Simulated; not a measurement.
```xyz
5

Sc   -1.2692    0.5879   -0.0182
C     0.6694    1.5444    0.1538
C     0.9597    0.3152    0.0730
C     0.3815   -0.9364   -0.0534
C    -0.7415   -1.5111   -0.1552
```

Geometry: PBE0-D4/def2-SVP.

Method: UKS PBE0-D4/def2-TZVP.

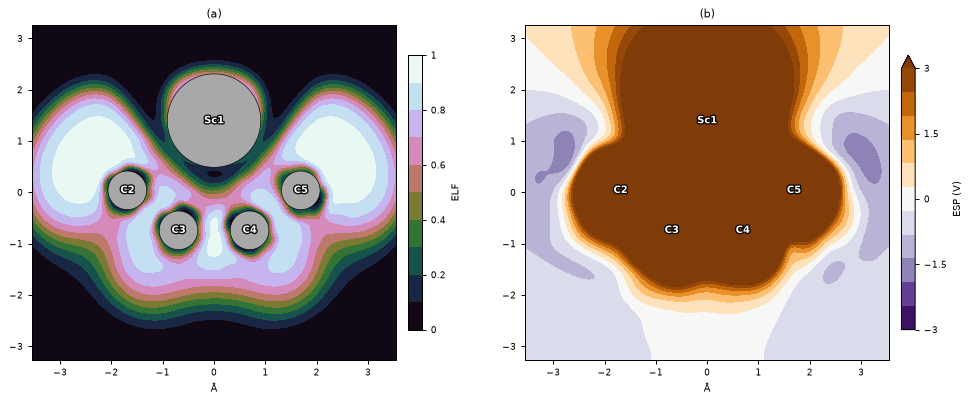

C4Sc (doublet). (a) ELF; (b) molecular electrostatic potential on the molecular plane. Grey discs cover the atomic cores in the ELF map.

Q: Read the bonding off the picture.

A:
- Atoms in the plane: Sc and C.
- C–C (1.27 Å): the ELF peaks at about 0.85 between the atoms; a short, multiple covalent bond.
- C–Sc (2.17 Å): the ELF peaks at about 0.70 in the valence shell of C, 0.7 Å from its nucleus, and is about 0.25 at the midpoint.
- C–C (1.38 Å): the ELF peaks at about 0.90 between the atoms (a covalent bond).
- C–Sc (2.25 Å): the ELF peaks at about 0.65 in the valence shell of C, 0.7 Å from its nucleus, and is about 0.15 at the midpoint.
- Outside the dense part of the molecule the potential is most negative (−1.7 V) near C2 and C5.

Timing: the PBE0-D4/def2-TZVP single point behind this (5 atoms in its input) needed 3.7 s on 4 threads of Intel Xeon 6975P-C. Launch command: `dft run in.yaml --threads 4 --pin off --events-out ev --progress --plain --max-ram 8704MiB`. The host was shared, so the time is rough. The program was a development build.
